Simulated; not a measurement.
## Run report: AlNH5ClO, geometry relaxation

AlNH5ClO, computed with RKS PBE0/6-31G*.

The input holds or restrains some coordinates. It belongs to a series of runs on one base structure; here: pulled along the bonds that form and break, towards end B. Figures and captions count atoms from 1; the log counts them from 0 in places.

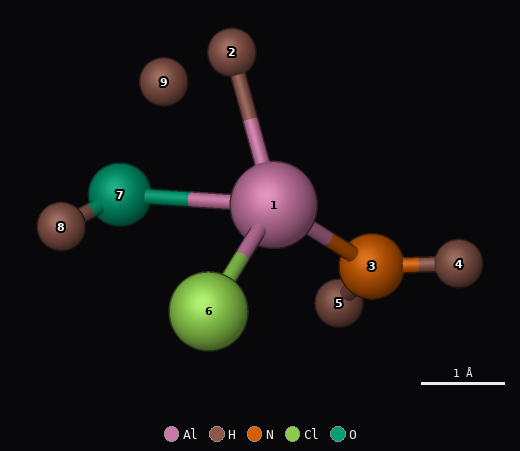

The starting structure (ball-and-stick view, seen at a tilt; atoms are numbered from 1 in the order of the input). Sticks mark near contacts. Bond lengths as drawn: Al–Cl 2.23 Å, Al–H 1.91 Å, Al–N 1.92 Å, Al–O 2.08 Å, H–N 1.06 Å and H–O 1.01 Å.

Input file:
```yaml
crystal:
  periodic: [false, false, false]
  atoms:
    - { symbol: Al, position_ang: [0.0, 0.0, 0.0] }
    - { symbol: H, position_ang: [0.0, 0.0, 1.91] }
    - { symbol: "N", position_ang: [1.6627, 0.0, -0.96] }
    - { symbol: H, position_ang: [2.1293, -0.9179, -1.2118] }
    - { symbol: H, position_ang: [2.1141, 0.9179, -1.2382] }
    - { symbol: Cl, position_ang: [-1.9312, 0.0, -1.115] }
    - { symbol: O, position_ang: [-0.2602, 1.9567, 0.6559] }
    - { symbol: H, position_ang: [-1.1988, 2.262, 0.4419] }
    - { symbol: H, position_ang: [-0.1315, 0.9887, 1.8084] }
basis:
  gaussian: { orbitals: "6-31G*" }
hamiltonian:
  xc: pbe0
relax:
  f_tol: 0.15
  max_steps: 25
  restrain:
    - { distance: [0, 6], at: 1.78, k: 30.0 }
    - { distance: [8, 1], at: 0.66, k: 30.0 }
    - { distance: [0, 1], at: 2.76, k: 30.0 }
    - { distance: [8, 6], at: 2.21, k: 30.0 }
```

Hardware: 1 thread of Arm Neoverse V1, 24 GiB of memory available, shared host.

Launched with:
```bash
dft run input.yaml --threads 1 --pin off --max-ram 2048MiB --backend cpu --events-out ev --progress --plain --runs-dir out
```

What the program printed:
```
The last accepted step is kept in [file] (removed where the run ends without a failure and the disk answers)
Engine: dft, aarch64-unknown-linux-gnu
Functional definition: PBE0
  parameter a = 0.25
  parameter kappa = 0.804
  parameter beta = 0.06672455060314922
  exchange = (1 - a)*pbe_x(kappa = kappa, mu = beta*pi^2/3) + a*exact_x
  correlation = pbe_c(beta = beta)
829 factors; integrals over basis functions are off by at most 5.5e-4 eV
mean field evaluation 1: about -22716.7931 eV, gradient 7.0e1 eV
mean field evaluation 2: about -22661.9139 eV, gradient 1.5e2 eV
mean field evaluation 4: about -22726.3732 eV, gradient 1.0e1 eV
mean field evaluation 8: about -22726.5969 eV, gradient 3.2e-1 eV
mean field evaluation 16: about -22726.5973 eV, gradient 4.2e-5 eV
mean field -22726.59726379 eV, -835.1870448035 hartree, gradient 4.2e-5 eV, S^2 0.000000; 0 other end points of the search recorded, 0 dependent functions left out
the calculation of the forces begins
reference -22726.59729591 eV, -835.1870459836 hartree; 25, 25 occupied and 53, 53 virtual orbitals, 829 factors
relax step   1: F+E_penalty+E_count = -22726.59726379 eV  Δ(F+E_penalty+E_count) = +0.000e0 eV  max|allowed force component| = 4.063e0 eV/Å  E_restraint = 21.28607016 eV  max|allowed force component, restraints' pulls added| = 2.411e1 eV/Å  Δτ_max = 0.0000 Å  (27 SCF iters, accepted)
  distance Al 0 - O 6 = 2.0800 Å
  distance H 8 - H 1 = 1.0026 Å
  distance Al 0 - H 1 = 1.9100 Å
  distance H 8 - O 6 = 1.5106 Å
these checks for a lower state are left out or cut short: starts, cluster_reference, orbital_swaps, neighbouring_geometries, increment
829 factors; integrals over basis functions are off by at most 5.7e-4 eV
mean field -22727.37379012 eV, -835.2155816195 hartree, gradient 1.5e-5 eV, S^2 0.000000; 0 other end points of the search recorded, 0 dependent functions left out
[... from here on the field's lines of each further geometry are left out, up to the last ...]
relax step   2: F+E_penalty+E_count = -22727.37379012 eV  Δ(F+E_penalty+E_count) = -7.765e-1 eV  max|allowed force component| = 4.700e0 eV/Å  E_restraint = 7.72006519 eV  max|allowed force component, restraints' pulls added| = 1.390e1 eV/Å  Δτ_max = 0.1950 Å  (35 SCF iters, accepted)
relax step   3: F+E_penalty+E_count = -22728.19508691 eV  Δ(F+E_penalty+E_count) = -8.213e-1 eV  max|allowed force component| = 3.727e0 eV/Å  E_restraint = 1.29935355 eV  max|allowed force component, restraints' pulls added| = 7.248e0 eV/Å  Δτ_max = 0.1948 Å  (34 SCF iters, accepted)
relax step   4: F+E_penalty+E_count = -22728.78481324 eV  Δ(F+E_penalty+E_count) = -5.897e-1 eV  max|allowed force component| = 2.245e0 eV/Å  E_restraint = 0.03946916 eV  max|allowed force component, restraints' pulls added| = 1.263e0 eV/Å  Δτ_max = 0.1938 Å  (29 SCF iters, accepted)
relax step   5: F+E_penalty+E_count = -22728.98575848 eV  Δ(F+E_penalty+E_count) = -2.009e-1 eV  max|allowed force component| = 1.741e0 eV/Å  E_restraint = 0.04344568 eV  max|allowed force component, restraints' pulls added| = 1.610e0 eV/Å  Δτ_max = 0.1943 Å  (27 SCF iters, accepted)
relax step   6: F+E_penalty+E_count = -22729.11815160 eV  Δ(F+E_penalty+E_count) = -1.324e-1 eV  max|allowed force component| = 1.007e0 eV/Å  E_restraint = 0.10550263 eV  max|allowed force component, restraints' pulls added| = 1.343e0 eV/Å  Δτ_max = 0.1948 Å  (28 SCF iters, accepted)
relax step   7: F+E_penalty+E_count = -22729.15415976 eV  Δ(F+E_penalty+E_count) = -3.601e-2 eV  max|allowed force component| = 1.069e0 eV/Å  E_restraint = 0.07385145 eV  max|allowed force component, restraints' pulls added| = 1.069e0 eV/Å  Δτ_max = 0.1410 Å  (28 SCF iters, accepted)
relax step   8: F+E_penalty+E_count = -22729.19943912 eV  Δ(F+E_penalty+E_count) = -4.528e-2 eV  max|allowed force component| = 1.477e0 eV/Å  E_restraint = 0.05410824 eV  max|allowed force component, restraints' pulls added| = 2.782e-1 eV/Å  Δτ_max = 0.1999 Å  (27 SCF iters, accepted)
the calculation of the forces begins
reference -22729.20917093 eV, -835.2830306202 hartree; 25, 25 occupied and 53, 53 virtual orbitals, 829 factors
relax step   9: F+E_penalty+E_count = -22729.20913910 eV  Δ(F+E_penalty+E_count) = -9.700e-3 eV  max|allowed force component| = 1.516e0 eV/Å  E_restraint = 0.05294637 eV  max|allowed force component, restraints' pulls added| = 1.363e-1 eV/Å  Δτ_max = 0.0655 Å  (28 SCF iters, accepted)
```

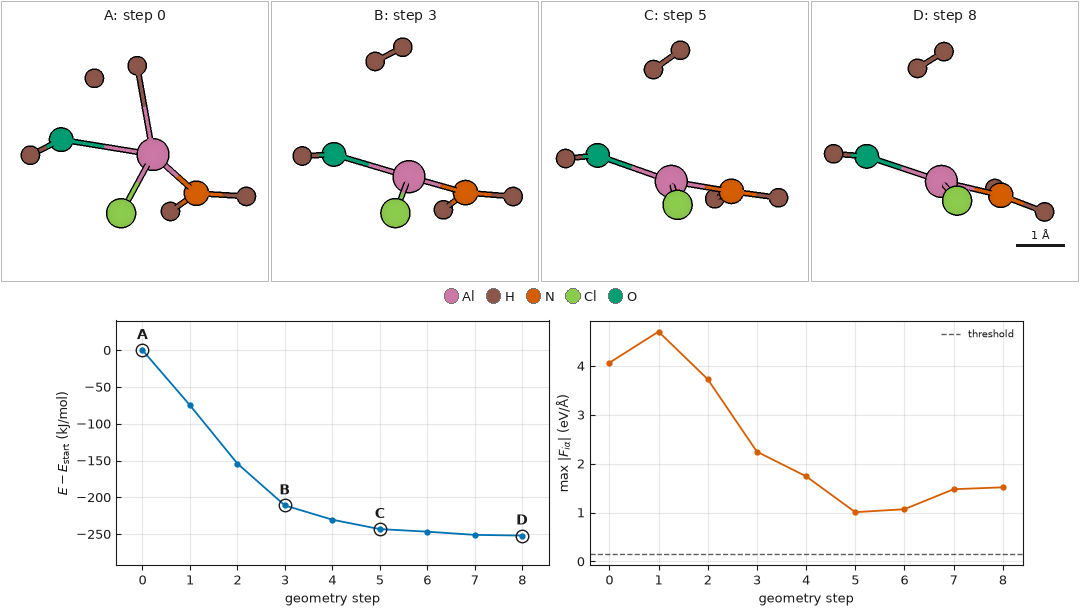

Frames of the restrained relaxation (ball-and-stick view, seen at a tilt) above the curves, on which the letters mark them (the first geometry is step 0 here and step 1 in the log).

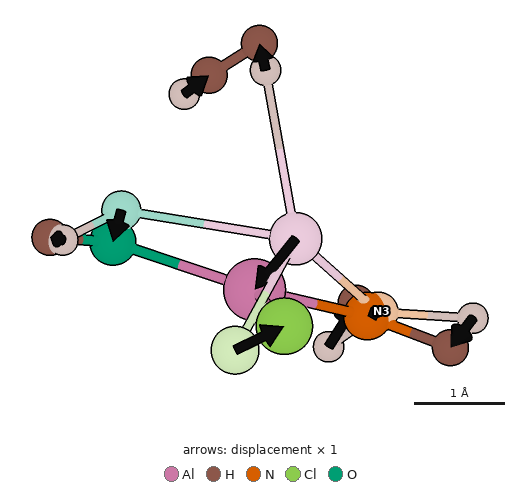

Start (faint) and end (solid) with the displacements as black arrows, at true length (ball-and-stick view, seen at a tilt). The two geometries are laid on each other by the best rigid fit. Over 8 geometry steps the energy falls by 252.0 kJ/mol. The largest force component goes from 4.1 to 1.5 eV/Å. The largest move after the best rigid fit is that of Al1, 0.77 Å. Largest moves by element: Al 0.77 Å, Cl 0.62 Å, H 0.59 Å, O 0.38 Å, N 0.14 Å. Distances before and after: Al1–H2 1.910 → 2.762 Å, Al1–O7 2.080 → 1.749 Å, H2–H9 1.003 → 0.710 Å, Al1–N3 1.920 → 1.757 Å. New bonds form: H2–H9 (1.00 → 0.71 Å). Among the angles that change: Cl6–Al1–O7 92.8° → 119.5°, N3–Al1–O7 105.4° → 119.6°, H4–N3–H5 120.0° → 111.0°. (Atoms are counted from 1 in the order of the input.)

```
  distance Al 0 - O 6 = 1.7492 Å
  distance H 8 - H 1 = 0.7103 Å
  distance Al 0 - H 1 = 2.7622 Å
  distance H 8 - O 6 = 2.2172 Å
829 factors; integrals over basis functions are off by at most 8.2e-4 eV
mean field -22729.20913910 eV, -835.2830294505 hartree, gradient 5.8e-6 eV, S^2 0.000000; 1 other end points of the search recorded, 0 dependent functions left out
the calculation of the forces begins
reference -22729.20917093 eV, -835.2830306202 hartree; 25, 25 occupied and 53, 53 virtual orbitals, 829 factors
Total energy: -22729.20917093 eV, -835.2830306202 hartree
Atom 0 at    -0.045622     0.592702    -0.478569 Å, force    -0.207822     0.960234     0.370150 eV/Å
Atom 1 at    -0.052251     0.007866     2.221010 Å, force     0.128842    -1.515657     0.622380 eV/Å
Atom 2 at     1.557631     0.075963    -0.977800 Å, force     0.120834    -0.136343    -0.088279 eV/Å
Atom 3 at     1.768228    -0.775696    -1.482908 Å, force    -0.062319     0.097374     0.086023 eV/Å
Atom 4 at     2.396065     0.615960    -0.814190 Å, force    -0.020768     0.007953     0.002064 eV/Å
Atom 5 at    -1.742841    -0.564862    -0.939110 Å, force     0.026754    -0.029483     0.008037 eV/Å
Atom 6 at    -0.246585     2.139552     0.313089 Å, force     0.113497    -0.717465    -0.567353 eV/Å
Atom 7 at    -1.143807     2.447257     0.483416 Å, force     0.027766    -0.031627    -0.008882 eV/Å
Atom 8 at    -0.106420     0.668656     1.966263 Å, force    -0.126784     1.365013    -0.424140 eV/Å
Dipole moment:     0.253196     0.030390     0.001512 e Å
```

Trajectory as extended XYZ (Å, eV, eV/Å), 9 frames, from step=1 to step=9:
```
9
Properties=species:S:1:pos:R:3:forces:R:3 step=1 energy=-22726.59726
Al    0.0000    0.0000    0.0000    0.8709   4.0626  -1.2124
H     0.0000    0.0000    1.9100   -0.0415   0.3062  -0.3447
N     1.6627    0.0000   -0.9600   -1.2208  -1.0072   0.8639
H     2.1293   -0.9179   -1.2118   -0.4228   2.1930   0.1733
H     2.1141    0.9179   -1.2382   -0.6337  -1.9874   0.5510
Cl   -1.9312    0.0000   -1.1150    0.9800  -0.7337   0.8579
O    -0.2602    1.9567    0.6559   -0.7995  -1.9383   0.0646
H    -1.1988    2.2620    0.4419    1.6261  -0.6870   0.5430
H    -0.1315    0.9887    1.8084   -0.3587  -0.2082  -1.4967
9
Properties=species:S:1:pos:R:3:forces:R:3 step=2 energy=-22727.37379
Al   -0.0060    0.1111   -0.1601    0.3952   4.7003  -0.4706
H    -0.0067    0.0507    2.0953   -0.0318   0.3888  -0.0807
N     1.6612   -0.0041   -0.9601   -1.0842  -0.7720   0.5933
H     2.1266   -0.9009   -1.2109   -0.2264   1.5619   0.0733
H     2.1108    0.8987   -1.2340   -0.3516  -1.4744   0.4318
Cl   -1.9327   -0.0082   -1.1150    0.3991  -0.9293   0.3381
O    -0.2564    1.9559    0.5297   -0.3135  -2.0455  -0.6294
H    -1.1961    2.2592    0.4429    1.1282  -0.5150  -0.0699
H    -0.1164    0.8451    1.9035    0.0850  -0.9148  -0.1858
9
Properties=species:S:1:pos:R:3:forces:R:3 step=3 energy=-22728.19509
Al   -0.0141    0.2502   -0.2963    0.2164   3.7271  -0.0840
H    -0.0096    0.0603    2.2277    0.2764  -2.0771   0.7815
N     1.6500   -0.0094   -0.9553   -0.8132  -0.2007   0.3610
H     2.1215   -0.8834   -1.2087   -0.1332   0.9289   0.0154
H     2.1076    0.8768   -1.2271   -0.0591  -1.0690   0.2562
Cl   -1.9338   -0.0295   -1.1155   -0.1555  -0.9590  -0.0442
O    -0.2529    1.9557    0.3987    0.1692  -1.6410  -0.5379
H    -1.1860    2.2520    0.4318    0.7125  -0.3959  -0.2014
H    -0.0982    0.7347    2.0360   -0.2134   1.6868  -0.5466
9
Properties=species:S:1:pos:R:3:forces:R:3 step=4 energy=-22728.78481
Al   -0.0283    0.4071   -0.4091    0.0323   1.3292  -0.2633
H    -0.0070    0.0255    2.3135    0.2703  -2.2447   0.8050
N     1.6271   -0.0011   -0.9434   -0.7231   0.1654   0.2284
H     2.0914   -0.8626   -1.2010   -0.1017   0.3030  -0.0477
H     2.1250    0.8458   -1.2152    0.2453  -0.4762   0.1035
Cl   -1.9521   -0.1126   -1.1277    0.1354  -0.5807   0.0491
O    -0.2263    1.9732    0.3367    0.0262  -0.4441  -0.1717
H    -1.1557    2.2432    0.4173    0.3615  -0.0616  -0.0970
H    -0.0898    0.6889    2.1201   -0.2462   2.0096  -0.6061
9
Properties=species:S:1:pos:R:3:forces:R:3 step=5 energy=-22728.98576
Al   -0.0276    0.5111   -0.4811   -1.6785   1.2637   0.6489
H     0.0129   -0.0242    2.2428    0.2186  -1.7414   0.5376
N     1.5630    0.0212   -0.9173    1.0417   0.1130  -0.4047
H     1.9819   -0.8559   -1.1892   -0.0788   0.1238  -0.0677
H     2.1586    0.8236   -1.1305    0.1417  -0.5153   0.1590
Cl   -1.9065   -0.2993   -1.0989    0.4485  -0.0712   0.1640
O    -0.1979    2.0428    0.3662   -0.0849  -0.7493  -0.6952
H    -1.1222    2.3290    0.4117    0.1979   0.0511   0.0137
H    -0.0778    0.6592    2.0875   -0.2063   1.5255  -0.3557
9
Properties=species:S:1:pos:R:3:forces:R:3 step=6 energy=-22729.11815
Al   -0.0752    0.5804   -0.4775   -0.0347   1.0073   0.5637
H     0.0672   -0.0840    2.2260    0.1091  -0.7592   0.3236
N     1.5243    0.0274   -0.8960    0.8469   0.7808  -0.1933
H     1.9091   -0.8545   -1.1969   -0.1123   0.0460  -0.0571
H     2.2054    0.7957   -0.9876   -0.2322  -0.7843   0.1206
Cl   -1.8396   -0.3743   -0.9971   -0.4709  -0.3662  -0.1034
O    -0.2215    2.1276    0.3270   -0.0774  -0.7026  -0.5934
H    -1.1409    2.4221    0.3743    0.1061   0.1086   0.0693
H    -0.0444    0.5671    1.9191   -0.1346   0.6696  -0.1299
9
Properties=species:S:1:pos:R:3:forces:R:3 step=7 energy=-22729.15416
Al   -0.0725    0.5856   -0.4950    0.0184   0.4447   0.2929
H     0.0028   -0.0438    2.1992    0.1194  -0.9320   0.3477
N     1.5422    0.0324   -0.9681    0.3812   1.0685   0.2008
H     1.9012   -0.8364   -1.3365   -0.1428   0.0940   0.0001
H     2.2770    0.7586   -0.8976   -0.4897  -0.8777  -0.0885
Cl   -1.8507   -0.4770   -0.9602    0.2655   0.1251   0.0844
O    -0.1986    2.1237    0.3421   -0.1566  -0.7951  -0.7368
H    -1.1151    2.4226    0.4194    0.1239   0.0990   0.0666
H    -0.1019    0.6417    1.9877   -0.1193   0.7735  -0.1672
9
Properties=species:S:1:pos:R:3:forces:R:3 step=8 energy=-22729.19944
Al   -0.0553    0.5613   -0.4771   -0.2076   1.0914   0.3644
H    -0.0198    0.0061    2.2282    0.2102  -1.4773   0.6368
N     1.5616    0.0749   -0.9602    0.0988  -0.2782  -0.1723
H     1.7970   -0.7568   -1.4874   -0.0602   0.0888   0.1032
H     2.3834    0.6404   -0.7981   -0.0390   0.0311   0.0256
Cl   -1.7990   -0.5331   -0.9278    0.1154  -0.0644   0.0005
O    -0.2337    2.1190    0.2978    0.0885  -0.7134  -0.5237
H    -1.1286    2.4387    0.4547   -0.0022  -0.0089   0.0072
H    -0.1211    0.6569    1.9611   -0.2039   1.3309  -0.4417
9
Properties=species:S:1:pos:R:3:forces:R:3 step=9 energy=-22729.20914
Al   -0.0456    0.5927   -0.4786   -0.2078   0.9602   0.3701
H    -0.0523    0.0079    2.2210    0.1288  -1.5157   0.6224
N     1.5576    0.0760   -0.9778    0.1208  -0.1363  -0.0883
H     1.7682   -0.7757   -1.4829   -0.0623   0.0974   0.0860
H     2.3961    0.6160   -0.8142   -0.0208   0.0080   0.0021
Cl   -1.7428   -0.5649   -0.9391    0.0268  -0.0295   0.0080
O    -0.2466    2.1396    0.3131    0.1135  -0.7175  -0.5674
H    -1.1438    2.4473    0.4834    0.0278  -0.0316  -0.0089
H    -0.1064    0.6687    1.9663   -0.1268   1.3650  -0.4241
```

Key numbers:

```json
{"quantity": "outcome", "value": "converged under the restraints of the input"}
{"quantity": "total energy", "value": "−22729.2092 eV"}
{"quantity": "mean-field energy", "value": "−22729.2092 eV"}
{"quantity": "largest force (length of the vector) at the end, held atoms and coordinates included", "value": "1.644 eV/Å"}
{"quantity": "wall time", "value": "44 s"}
{"quantity": "peak memory", "value": "0.15 GiB"}
```
